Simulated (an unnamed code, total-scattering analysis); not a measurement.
## Assigning the peaks of a pair distribution function

The sample: Al2O3 (Al 40.0, O 60.0 atom %) at 2500 K, fixed volume (mean pressure 0.6 GPa), ρ₀ = 0.0842 Å⁻³. The data come from ab initio molecular dynamics with the unnamed code (PBE-D3(BJ), plane waves, PAW default files, Langevin thermostat, no spin, fixed volume). The average runs over 1.54 ps of 70 atoms, so shells between rare elements are rough. Mean temperature 2634 K, largest m.s.d. 3.92 Å², energy drift +7 meV an atom (last third less first, no steady trend), Langevin friction 10 ps⁻¹; the first quarter of the run is discarded. Start: last frame of a classical run of this cell at the same density and temperature. It is a liquid.

S(Q) is the Faber–Ziman total, Σ ci cj fi fj (Sij − 1)/⟨f⟩² + 1. Below 4 Å⁻¹ the partials are summed on the cell's own reciprocal vectors (from 0.67 Å⁻¹) and folded with a Gaussian of σ = 0.15 Å⁻¹; above it they are transforms of g(r) out to 6.4 Å, tapered over the last 40 %. The fold lowers sharp peaks, and with so few vectors their positions are good to about 0.1 Å⁻¹. X-rays take neutral-atom form factors, neutrons coherent lengths (Al 3.449, O 5.8037 fm). G(r) = 4πrρ₀[g(r) − 1] carries the resolution of a Lorch-windowed transform up to 20 Å⁻¹. The patterns are simulated, not measured. The cell is small: beyond half the box only the part of each shell inside it is counted, and low-Q values rest on few vectors.

X-ray, Q (Å⁻¹) and value: 0.6 0.12, 0.9 0.13, 1.2 0.27, 1.5 0.41, 1.8 0.67, 2.1 0.79, 2.4 0.81, 2.7 0.75, 3.0 0.70, 3.3 0.85, 3.6 0.99, 3.9 1.17, 4.2 1.30, 4.5 1.35, 4.8 1.25, 5.1 1.04, 5.4 0.84, 5.7 0.78, 6.0 0.82, 6.3 0.88, 6.6 0.94, 6.9 1.00, 7.2 1.07, 7.5 1.11, 7.8 1.11, 8.1 1.08, 8.4 1.03, 8.7 0.99, 9.0 0.95, 9.3 0.93, 9.6 0.93, 9.9 0.95, 10.2 0.98, 10.5 1.01, 10.8 1.03, 11.1 1.04, 11.4 1.04, 11.7 1.03, 12.0 1.02

neutron, Q (Å⁻¹) and value: 0.6 0.11, 0.9 0.10, 1.2 0.21, 1.5 0.29, 1.8 0.43, 2.1 0.55, 2.4 0.87, 2.7 1.18, 3.0 0.96, 3.3 0.86, 3.6 0.91, 3.9 1.04, 4.2 1.16, 4.5 1.25, 4.8 1.23, 5.1 1.11, 5.4 0.94, 5.7 0.83, 6.0 0.81, 6.3 0.85, 6.6 0.92, 6.9 1.00, 7.2 1.08, 7.5 1.11, 7.8 1.10, 8.1 1.07, 8.4 1.03, 8.7 0.99, 9.0 0.96, 9.3 0.94, 9.6 0.94, 9.9 0.96, 10.2 0.99, 10.5 1.01, 10.8 1.03, 11.1 1.03, 11.4 1.03, 11.7 1.02, 12.0 1.01

G(r):

X-ray, r (Å) and value: 1.0 -1.06, 1.1 -1.16, 1.2 -1.23, 1.3 -1.32, 1.4 -1.38, 1.5 -1.07, 1.6 -0.02, 1.7 1.37, 1.8 2.08, 1.9 1.66, 2.0 0.55, 2.1 -0.46, 2.2 -1.04, 2.3 -1.27, 2.4 -1.22, 2.5 -0.99, 2.6 -0.68, 2.7 -0.34, 2.8 -0.01, 2.9 0.28, 3.0 0.50, 3.1 0.63, 3.2 0.64, 3.3 0.55, 3.4 0.39, 3.5 0.22, 3.6 0.06, 3.7 -0.03, 3.8 -0.04, 3.9 -0.01, 4.0 0.05, 4.1 0.15, 4.2 0.24, 4.3 0.27, 4.4 0.22, 4.5 0.12, 4.6 0.00, 4.7 -0.11, 4.8 -0.18, 4.9 -0.18, 5.0 -0.13, 5.1 -0.08, 5.2 0.00, 5.3 0.10, 5.4 0.20, 5.5 0.24, 5.6 0.24, 5.7 0.24

neutron, r (Å) and value: 1.0 -1.04, 1.1 -1.15, 1.2 -1.25, 1.3 -1.36, 1.4 -1.43, 1.5 -1.19, 1.6 -0.32, 1.7 0.81, 1.8 1.38, 1.9 1.00, 2.0 0.04, 2.1 -0.79, 2.2 -1.17, 2.3 -1.12, 2.4 -0.73, 2.5 -0.21, 2.6 0.28, 2.7 0.64, 2.8 0.86, 2.9 0.95, 3.0 0.90, 3.1 0.73, 3.2 0.47, 3.3 0.19, 3.4 -0.03, 3.5 -0.17, 3.6 -0.25, 3.7 -0.30, 3.8 -0.31, 3.9 -0.31, 4.0 -0.28, 4.1 -0.21, 4.2 -0.13, 4.3 -0.05, 4.4 0.00, 4.5 0.02, 4.6 0.03, 4.7 0.05, 4.8 0.09, 4.9 0.15, 5.0 0.23, 5.1 0.32, 5.2 0.40, 5.3 0.46, 5.4 0.47, 5.5 0.41, 5.6 0.28, 5.7 0.12

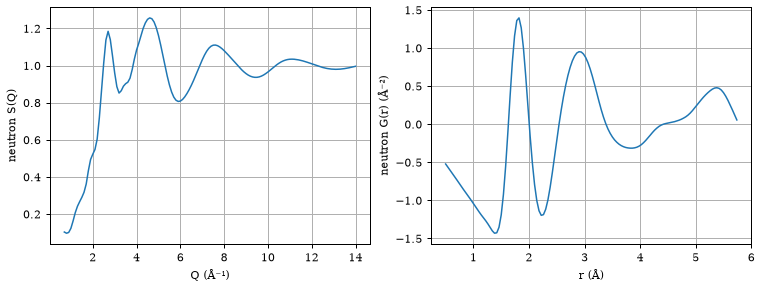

Q: Assign the low-r maxima. Which coordination numbers can be read off, and what are they?

Each pair enters with the weight ci cj fi fj (2 − δij)/⟨f⟩², taking f = Z for X-rays at Q = 0: O–O 0.23 / 0.51; Al–O 0.50 / 0.41; Al–Al 0.27 / 0.08 (X-ray / neutron).

| radiation | maximum (Å) | G (Å⁻²) | pairs that make it (share of the curvature of G, each pair at the same resolution) |
| --- | --- | --- | --- |
| X-ray | 1.81 | 2.11 | Al–O 99 % |
| X-ray | 3.16 | 0.65 | Al–Al 82 %, O–O 18 % |
| X-ray | 4.29 | 0.27 | Al–O 97 % |
| neutron | 1.81 | 1.40 | Al–O 100 % |
| neutron | 2.91 | 0.95 | O–O 92 % |

Where a peak stands clear its area gives a rough count; most overlap. The maxima can be assigned, but 2 totals can't separate 3 partials, so the counts below come from the model itself.

From the coordinates:

```csv
pair,first peak (Å),g there,first minimum (Å),g there,neighbours
Al–O,1.78,5.2,2.66,0.32,"4.7 O per Al, 3.1 Al per O"
O–O,2.84,2.2,4.08,0.63,13.4
Al–Al,3.22,2.1,4.08,0.72,9.3
```

Bonded neighbours (only these pairs count: cutoffs Al–O 2.66 Å): Al: 3 1.7 %, 4 37 %, 5 47 %, 6 13 %, 7 1.0 %; O: 2 11 %, 3 64 %, 4 23 %, 5 1.9 %. For Al–O g doesn't fall to zero at the cutoff, so those shares hang on where it is put. Oxygen by network formers bound (Si, B, P, Ge and Al count): two 11 %, three or more 89 %. O–Al–O peak at 92° and Al–O–Al peak at 98°. These counts come from 15 frames.

Unlike atoms are nearest: the pair functions peak at 1.78 Å (Al–O) and 2.84 Å (O–O). The ratio of these peaks, 1.59 (±0.04), compares with 1.73 for a triangle, 1.63 for a tetrahedron and 1.41 for an octahedron, and Al has 4.7 anions. The weights that differ most between the probes (X-ray, neutron): O–O 0.23 and 0.51, Al–Al 0.27 and 0.08 and Al–O 0.50 and 0.41. At 2.70 Å⁻¹ neutrons show a peak (1.19) where X-rays give 0.75: term by term, w(S − 1) with f = Z as a rough X-ray weight: O–O +0.82 against +0.37, Al–Al +0.08 against +0.25 and Al–O -0.71 against -0.87 (neutron against X-ray).

Cost of the run (unnamed code, dynamics stopped short of 1563 steps, PBE-D3(BJ), Al2O3, 70 atoms, k-mesh 1×1×1, cutoff 420 eV): 85 min of wall time on 4 threads of Arm Neoverse V2, shared host.

[Logs are printed without paths, hosts, clocks, repeated set-up lines and the standing remarks that a program may print on its own settings, such as how far it seeks lower states.]
